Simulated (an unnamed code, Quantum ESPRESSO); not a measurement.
# 1T-NbSSe, 1 layer: simulated STM images, part 2 of 4

What would a tunnelling microscope show on 1T-NbSSe, 1 layer at either bias?

Quantum ESPRESSO 7.5; plane-wave DFT, PBEsol, GBRV ultrasoft pseudopotentials; geometry and cross-check by the unnamed code with PAW datasets.

So far. Step 2 (Relaxation with the unnamed code): The relaxation lowers the energy by 55 meV an atom.

## Step 3: Self-consistent run

The faces differ, yet the run goes without a dipole correction: the window maps sit close to the surface, but its vacuum levels are no clean work functions.

Level of this step: plane-wave DFT, PBEsol, GBRV ultrasoft pseudopotentials (Quantum ESPRESSO 7.5).

File scf.in:

```
&control
  prefix = 'scf'
  outdir = './out'
  pseudo_dir = './pseudo'
  calculation = 'scf'
  tprnfor = .true.
/
&system
  ibrav = 0
  nat = 3
  ntyp = 3
  ecutwfc = 40
  ecutrho = 200
  occupations = 'smearing'
  smearing = 'gaussian'
  degauss = 0.01
  nspin = 2
  starting_magnetization(2) = 0.17
/
&electrons
  conv_thr = 1e-07
  mixing_beta = 0.4
  electron_maxstep = 120
  mixing_mode = 'local-TF'
/
ATOMIC_SPECIES
  Se  78.9710  se_pbesol_v1.uspp.F.UPF
  Nb  92.9064  nb_pbesol_v1.uspp.F.UPF
  S   32.0600  s_pbesol_v1.4.uspp.F.UPF
CELL_PARAMETERS angstrom
  3.40500000000807 0.00000000000000 0.00000000000000
  -1.70250000000404 2.94881649989301 0.00000000000000
  0.00000000000000 0.00000000000000 19.46277376840000
ATOMIC_POSITIONS crystal
  Se  0.666666666667 0.333333333333 0.417174210337
  Nb  -0.000000000000 -0.000000000000 0.505565305585
  S   0.333333333333 0.666666666667 0.583093987078
K_POINTS automatic
  12 12 1 0 0 0
```

Run with:

```sh
$ OMP_NUM_THREADS=1 mpirun -n 4 pw.x -nk 4 -in scf.in > scf.out
```

Output:

```text
Program PWSCF v.7.5 starts
[citation notice left out]

     Parallel version (MPI & OpenMP), running on       4 processor cores
     Number of MPI processes:                 4
     Threads/MPI process:                     1

     MPI processes distributed on     1 nodes
[...]
Current dimensions of program PWSCF are:
     Max number of different atomic species (ntypx) = 10
     Max number of k-points (npk) =  40000
     Max angular momentum in pseudopotentials (lmaxx) =  4
     Message from routine setup:
     using ibrav=0 with symmetry is DISCOURAGED, use correct ibrav instead

     K-points division:     npool     =       4
     Subspace diagonalization in iterative solution of the eigenvalue problem:
     a serial algorithm will be used

     G-vector sticks info
     --------------------
     sticks:   dense  smooth     PW     G-vecs:    dense   smooth      PW
     Sum         583     451    139                63075    44951    7527

     Using Slab Decomposition

     bravais-lattice index     =            0
     lattice parameter (alat)  =       6.4345  a.u.
     unit-cell volume          =    1318.7613 (a.u.)^3
     number of atoms/cell      =            3
     number of atomic types    =            3
     number of electrons       =        25.00
     number of Kohn-Sham states=           17
     kinetic-energy cutoff     =      40.0000  Ry
     charge density cutoff     =     200.0000  Ry
     scf convergence threshold =      1.0E-07
     mixing beta               =       0.4000
     number of iterations used =            8  local-TF  mixing
     Exchange-correlation= SLA  PW   PSX  PSC
                           (   1   4  10   8   0   0   0)

     celldm(1)=   6.434517  celldm(2)=   0.000000  celldm(3)=   0.000000
     celldm(4)=   0.000000  celldm(5)=   0.000000  celldm(6)=   0.000000

     crystal axes: (cart. coord. in units of alat)
               a(1) = (   1.000000   0.000000   0.000000 )
               a(2) = (  -0.500000   0.866025   0.000000 )
               a(3) = (   0.000000   0.000000   5.715939 )

     reciprocal axes: (cart. coord. in units 2 pi/alat)
               b(1) = (  1.000000  0.577350 -0.000000 )
               b(2) = (  0.000000  1.154701  0.000000 )
               b(3) = (  0.000000 -0.000000  0.174949 )

     PseudoPot. # 1 for Se read from file:
     ./pseudo/se_pbesol_v1.uspp.F.UPF
     Pseudo is Ultrasoft + core correction, Zval =  6.0
     Generated by new atomic code, or converted to UPF format
     Using radial grid of  877 points,  6 beta functions with:
                l(1) =   0
                l(2) =   0
                l(3) =   1
                l(4) =   1
                l(5) =   2
                l(6) =   2
     Q(r) pseudized with  8 coefficients,  rinner =    1.300   1.300   1.300
                                                       1.300   1.300

     PseudoPot. # 2 for Nb read from file:
     ./pseudo/nb_pbesol_v1.uspp.F.UPF
     Pseudo is Ultrasoft + core correction, Zval = 13.0
     Generated by new atomic code, or converted to UPF format
     Using radial grid of  887 points,  6 beta functions with:
                l(1) =   0
                l(2) =   0
                l(3) =   1
                l(4) =   1
                l(5) =   2
                l(6) =   2
     Q(r) pseudized with  6 coefficients,  rinner =    1.000   1.000   1.000
                                                       1.000   1.000

     PseudoPot. # 3 for S  read from file:
     ./pseudo/s_pbesol_v1.4.uspp.F.UPF
     Pseudo is Ultrasoft + core correction, Zval =  6.0
     Generated by new atomic code, or converted to UPF format
     Using radial grid of  907 points,  6 beta functions with:
                l(1) =   0
                l(2) =   0
                l(3) =   1
                l(4) =   1
                l(5) =   2
                l(6) =   2
     Q(r) pseudized with  8 coefficients,  rinner =    1.300   1.300   1.300
                                                       1.300   1.300

     atomic species   valence    mass     pseudopotential
     Se                6.00    78.97100     Se( 1.00)
     Nb               13.00    92.90640     Nb( 1.00)
     S                 6.00    32.06000     S ( 1.00)

     Starting magnetic structure
     atomic species   magnetization
     Se              0.000
     Nb              0.170
     S               0.000

      6 Sym. Ops. (no inversion) found

   Cartesian axes

     site n.     atom                  positions (alat units)
         1        Se     tau(   1) = (   0.5000000   0.2886751   2.3845425  )
         2        Nb     tau(   2) = (   0.0000000   0.0000000   2.8897807  )
         3        S      tau(   3) = (  -0.0000000   0.5773503   3.3329299  )

     number of k points=    19  Gaussian smearing, width (Ry)=  0.0100
                       cart. coord. in units 2pi/alat
        k(    1) = (   0.0000000   0.0000000   0.0000000), wk =   0.0069444
        k(    2) = (   0.0000000   0.0962250   0.0000000), wk =   0.0416667
        k(    3) = (   0.0000000   0.1924501   0.0000000), wk =   0.0416667
        k(    4) = (   0.0000000   0.2886751   0.0000000), wk =   0.0416667
        k(    5) = (   0.0000000   0.3849002   0.0000000), wk =   0.0416667
        k(    6) = (   0.0000000   0.4811252   0.0000000), wk =   0.0416667
        k(    7) = (   0.0000000  -0.5773503   0.0000000), wk =   0.0208333
        k(    8) = (   0.0833333   0.1443376   0.0000000), wk =   0.0416667
        k(    9) = (   0.0833333   0.2405626   0.0000000), wk =   0.0833333
        k(   10) = (   0.0833333   0.3367877   0.0000000), wk =   0.0833333
[...]
k(   19) = (   0.3333333   0.5773503   0.0000000), wk =   0.0138889

     Dense  grid:    63075 G-vectors     FFT dimensions: (  30,  30, 180)

     Smooth grid:    44951 G-vectors     FFT dimensions: (  25,  25, 150)

     Generating pointlists ...
     new r_m :   0.3165 (alat units)  2.0363 (a.u.) for type    1
     new r_m :   0.3002 (alat units)  1.9318 (a.u.) for type    2
     new r_m :   0.3002 (alat units)  1.9318 (a.u.) for type    3

     Initial potential from superposition of free atoms

     starting charge      24.9974, renormalised to      25.0000

     negative rho (up, down):  1.431E-03 9.840E-04
     Starting wfcs are   21 randomized atomic wfcs

[...]
absolute magnetization    =     0.60 Bohr mag/cell

     iteration #  3     ecut=    40.00 Ry     beta= 0.40
[...]
negative rho (up, down):  3.002E-04 2.552E-04

[...]
total energy              =    -185.44467297 Ry
     estimated scf accuracy    <       0.02658217 Ry

     total magnetization       =     0.28 Bohr mag/cell
     absolute magnetization    =     0.42 Bohr mag/cell

     iteration #  4     ecut=    40.00 Ry     beta= 0.40
[...]
negative rho (up, down):  1.502E-04 1.503E-04

[...]
total energy              =    -185.44505372 Ry
     estimated scf accuracy    <       0.02235766 Ry

     total magnetization       =     0.22 Bohr mag/cell
     absolute magnetization    =     0.33 Bohr mag/cell

     iteration #  5     ecut=    40.00 Ry     beta= 0.40
[...]
negative rho (up, down):  1.171E-04 1.176E-04

[...]
total energy              =    -185.44791704 Ry
     estimated scf accuracy    <       0.00142839 Ry

     total magnetization       =     0.10 Bohr mag/cell
     absolute magnetization    =     0.16 Bohr mag/cell

     iteration #  6     ecut=    40.00 Ry     beta= 0.40
[...]
negative rho (up, down):  1.199E-04 1.186E-04

[...]
total energy              =    -185.44795142 Ry
     estimated scf accuracy    <       0.00419501 Ry

     total magnetization       =     0.05 Bohr mag/cell
     absolute magnetization    =     0.08 Bohr mag/cell

     iteration #  7     ecut=    40.00 Ry     beta= 0.40
[...]
negative rho (up, down):  1.704E-04 1.679E-04

[...]
total energy              =    -185.44845645 Ry
     estimated scf accuracy    <       0.00026927 Ry

     total magnetization       =     0.01 Bohr mag/cell
     absolute magnetization    =     0.01 Bohr mag/cell

     iteration #  8     ecut=    40.00 Ry     beta= 0.40
[...]
negative rho (up, down):  6.228E-04 6.053E-04

[...]
total energy              =    -185.44847140 Ry
     estimated scf accuracy    <       0.00018403 Ry

     total magnetization       =    -0.01 Bohr mag/cell
     absolute magnetization    =     0.02 Bohr mag/cell

     iteration #  9     ecut=    40.00 Ry     beta= 0.40
[...]
negative rho (up, down):  1.005E-03 9.899E-04

[...]
total energy              =    -185.44851733 Ry
     estimated scf accuracy    <       0.00019960 Ry

     total magnetization       =    -0.03 Bohr mag/cell
     absolute magnetization    =     0.04 Bohr mag/cell

     iteration # 10     ecut=    40.00 Ry     beta= 0.40
[...]
negative rho (up, down):  1.299E-03 1.292E-03

[...]
total energy              =    -185.44852864 Ry
     estimated scf accuracy    <       0.00004979 Ry

     total magnetization       =    -0.02 Bohr mag/cell
     absolute magnetization    =     0.03 Bohr mag/cell

     iteration # 11     ecut=    40.00 Ry     beta= 0.40
[...]
negative rho (up, down):  1.223E-03 1.220E-03

[...]
total energy              =    -185.44854489 Ry
     estimated scf accuracy    <       0.00001076 Ry

     total magnetization       =    -0.01 Bohr mag/cell
     absolute magnetization    =     0.02 Bohr mag/cell

     iteration # 12     ecut=    40.00 Ry     beta= 0.40
[...]
negative rho (up, down):  1.310E-03 1.309E-03

[...]
total energy              =    -185.44855126 Ry
     estimated scf accuracy    <       0.00000851 Ry

     total magnetization       =    -0.00 Bohr mag/cell
     absolute magnetization    =     0.01 Bohr mag/cell

     iteration # 13     ecut=    40.00 Ry     beta= 0.40
[...]
negative rho (up, down):  1.322E-03 1.321E-03

[...]
total energy              =    -185.44855217 Ry
     estimated scf accuracy    <       0.00000154 Ry

     total magnetization       =    -0.00 Bohr mag/cell
     absolute magnetization    =     0.00 Bohr mag/cell

     iteration # 14     ecut=    40.00 Ry     beta= 0.40
[...]
negative rho (up, down):  1.300E-03 1.299E-03

[...]
total energy              =    -185.44855236 Ry
     estimated scf accuracy    <       0.00000059 Ry

     total magnetization       =    -0.00 Bohr mag/cell
     absolute magnetization    =     0.00 Bohr mag/cell

     iteration # 15     ecut=    40.00 Ry     beta= 0.40
[...]
negative rho (up, down):  1.302E-03 1.302E-03

     Magnetic moment per site  (integrated on atomic sphere of radius R)
     atom   1 (R=0.316)  charge=  4.0490  magn= -0.0001
     atom   2 (R=0.300)  charge=  9.7606  magn=  0.0009
     atom   3 (R=0.300)  charge=  4.3092  magn=  0.0000

[...]
End of self-consistent calculation

 ------ SPIN UP ------------

          k = 0.0000 0.0000 0.0000 (  5703 PWs)   bands (ev):

   -55.9730 -32.0504 -31.9706 -31.9706 -14.5598 -13.4795  -5.9136  -3.6600
    -3.6600  -2.8097  -0.4295  -0.4295  -0.3648  -0.3648  -0.2045   3.3265
     3.3265

          k = 0.0000 0.0962 0.0000 (  5667 PWs)   bands (ev):

   -55.9712 -32.0460 -31.9915 -31.9753 -14.4715 -13.4559  -5.7944  -4.0274
    -3.6170  -2.5107  -1.3882  -1.0245  -0.3299   0.2326   0.2577   2.9322
     3.2759

          k = 0.0000 0.1925 0.0000 (  5665 PWs)   bands (ev):

   -55.9662 -32.0491 -32.0331 -31.9881 -14.2223 -13.3885  -5.4649  -4.5472
    -3.5312  -2.7360  -2.1488  -1.5195  -0.5277   0.6105   0.7311   2.4974
     3.2223

          k = 0.0000 0.2887 0.0000 (  5665 PWs)   bands (ev):

   -55.9594 -32.1256 -32.0167 -32.0055 -13.8644 -13.2812  -5.1777  -4.7485
    -3.9762  -3.5130  -2.2550  -1.7723  -0.8847   0.9022   1.0359   2.6851
     3.2906

          k = 0.0000 0.3849 0.0000 (  5631 PWs)   bands (ev):

   -55.9526 -32.2014 -32.0229 -31.9999 -13.5201 -13.1079  -5.4708  -4.9128
    -4.2903  -3.6105  -2.6716  -1.7909  -1.1961   1.2340   1.3024   3.3391
     3.4356

          k = 0.0000 0.4811 0.0000 (  5606 PWs)   bands (ev):

   -55.9476 -32.2561 -32.0356 -31.9875 -13.3444 -12.8549  -6.0952  -4.9967
    -4.1683  -3.7295  -2.8974  -1.7306  -1.3784   1.4073   1.7859   3.5497
     3.9813

[...]
the Fermi energy is    -0.4175 ev

!    total energy              =    -185.44855259 Ry
     estimated scf accuracy    <       0.00000008 Ry
     smearing contrib. (-TS)   =      -0.00136203 Ry
     internal energy E=F+TS    =    -185.44719056 Ry

     The total energy is F=E-TS. E is the sum of the following terms:
     one-electron contribution =    -844.10741975 Ry
     hartree contribution      =     422.73110438 Ry
     xc contribution           =     -56.03210932 Ry
     ewald contribution        =     291.96123413 Ry

     total magnetization       =     0.00 Bohr mag/cell
     absolute magnetization    =     0.00 Bohr mag/cell

     convergence has been achieved in  15 iterations

     negative rho (up, down):  1.302E-03 1.302E-03

     Forces acting on atoms (cartesian axes, Ry/au):

     atom    1 type  1   force =     0.00000000    0.00000000    0.01348467
     atom    2 type  2   force =     0.00000000    0.00000000   -0.00045630
     atom    3 type  3   force =     0.00000000   -0.00000000   -0.01302837

     Total force =     0.018756     Total SCF correction =     0.001003

[...]
=------------------------------------------------------------------------------=
   JOB DONE.
=------------------------------------------------------------------------------=
```

Numbers from this step:

```
free energy             : -2523.1561 eV
energy at zero smearing : -2523.1468 eV
Fermi energy            : -0.4175 eV
site moments            : -1.00e-4, 9.00e-4, 0 μB
```

## Step 4: Electrostatic potential

The electrostatic potential (plot_num = 11) is written and averaged over planes.

File pot.in:

```
&inputpp
  prefix = 'scf'
  outdir = './out'
  filplot = 'pot.dat'
  plot_num = 11
/
```

Run with:

```sh
$ OMP_NUM_THREADS=1 mpirun -n 4 pp.x -in pot.in > pot.out
```

Output:

```text
[banner, memory and clock lines left out]
Program POST-PROC v.7.5 starts

          URL

     ./out/scf.save/

     IMPORTANT: XC functional enforced from input :
     Exchange-correlation= PBESOL
                           (   1   4  10   8   0   0   0)
     Any further DFT definition will be discarded
     Please, verify this is what you really want

     negative rho (up, down):  1.302E-03 1.302E-03

     Calling punch_plot, plot_num =  11
     Writing data to file  pot.dat
     Message from routine chdens:
     namelist plot not found or invalid, exiting
```

Numbers from this step:

| Item | Value |
| --- | --- |
| slope of the potential above | -0.02998 eV/Å |
| upper vacuum line continued to the top atoms, over the Fermi level | 5.357 eV |
| slope of the potential below | -0.03002 eV/Å |
| lower vacuum line continued to the bottom atoms, over the Fermi level | 4.870 eV |

Electrostatic potential energy of an electron; zero at the Fermi level. Table of potential energy, planar mean by z:

```
z (Å)  potential energy, planar mean (eV)
    0                                5.11
    2                                5.05
    4                                4.99
    6                                4.85
    8                               -14.4
   10                               -22.6
   12                              -0.234
   14                                5.27
   16                                5.22
   18                                5.16
```

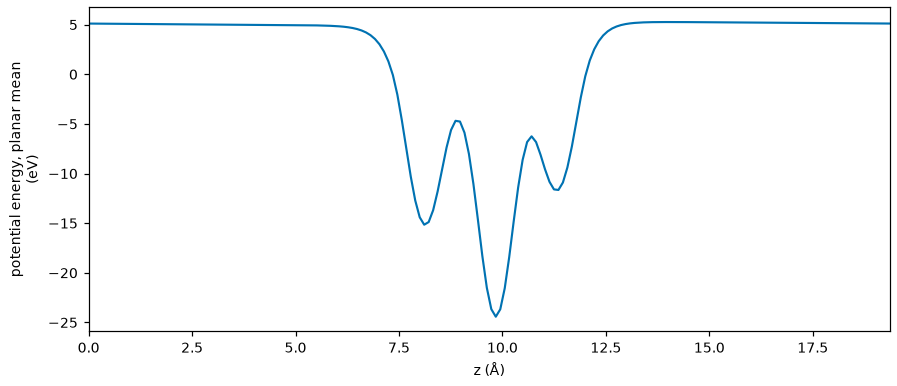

Potential energy, planar mean against z.

The vacuum slopes by 30 meV/Å, alike on both sides: the field of the images of an uncorrected polar slab, so these levels are no clean work functions.

(Part 2 of 4 ends here.)

[Logs are printed without paths, hosts, clocks, repeated set-up lines and the standing remarks that a program may print on its own settings, such as how far it seeks lower states.]

[Hosts, paths, dates, database ids (printed as entryN), source tags and the programs' standing remarks are cut or masked in the printed files.]

[Maps of the electrostatic potential energy from the unnamed code leave out the sawtooth potential of an applied field or a dipole correction, so their vacuum need not be flat; planar profiles and work functions include it.]
